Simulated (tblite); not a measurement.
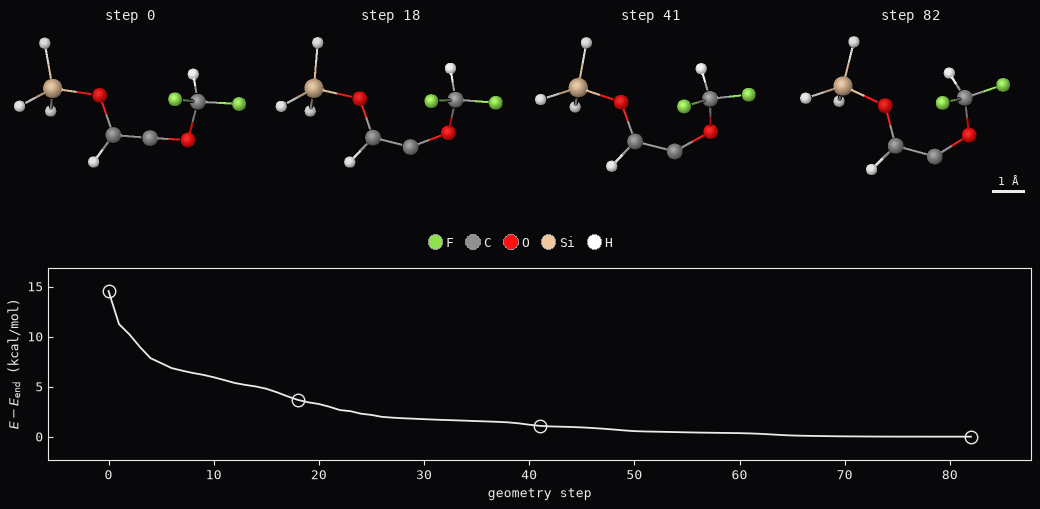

Frames of a relaxation of C3H5F2O2Si (multiplicity 2), marked on the history of the run. Style: ball-and-stick. Shown at a tilt.

All numbers below come from GFN2-xTB geometry optimisation, gas phase in tblite 0.8.0. 

> Describe the path.

Over 82 geometry steps the energy falls by 14.5 kcal/mol. The atom that moves furthest after the best rigid fit is an H atom (1.05 Å). Largest moves by element: H 1.05 Å, F 0.85 Å, C 0.61 Å, O 0.41 Å, Si 0.37 Å. Some distances before and after: C–O 1.414 → 1.375 Å, C–F 1.371 → 1.337 Å, H–Si 1.489 → 1.462 Å, C–H 1.081 → 1.105 Å. Among the angles between lasting bonds that change: O–C–C 178.2° → 134.1°, O–Si–H 110.1° → 98.1°, C–O–Si 119.8° → 131.6°. From step 0 to 18: an H atom moves most (0.45 Å), energy −10.9 kcal/mol. From step 18 to 41: an F atom moves most (0.37 Å), energy −2.59 kcal/mol. From step 41 to 82: an H atom moves most (0.46 Å), energy −1.08 kcal/mol.

```csv
step,"E − E(0), kcal/mol"
0,0.00
1,-3.31
2,-4.35
3,-5.61
4,-6.71
5,-7.20
6,-7.70
7,-7.95
8,-8.18
9,-8.37
10,-8.61
14,-9.53
18,-10.87
21,-11.56
25,-12.38
29,-12.75
33,-12.92
37,-13.07
40,-13.36
44,-13.58
48,-13.83
52,-14.05
55,-14.12
59,-14.18
63,-14.32
67,-14.47
71,-14.52
74,-14.54
78,-14.55
82,-14.55
```

The GFN2-xTB geometry optimisation behind this (13 atoms in its input) took 0.75 s of wall time on one thread of Arm Neoverse N1, with a peak memory of 0.18 GiB. The host was shared with other jobs, which can slow a run.
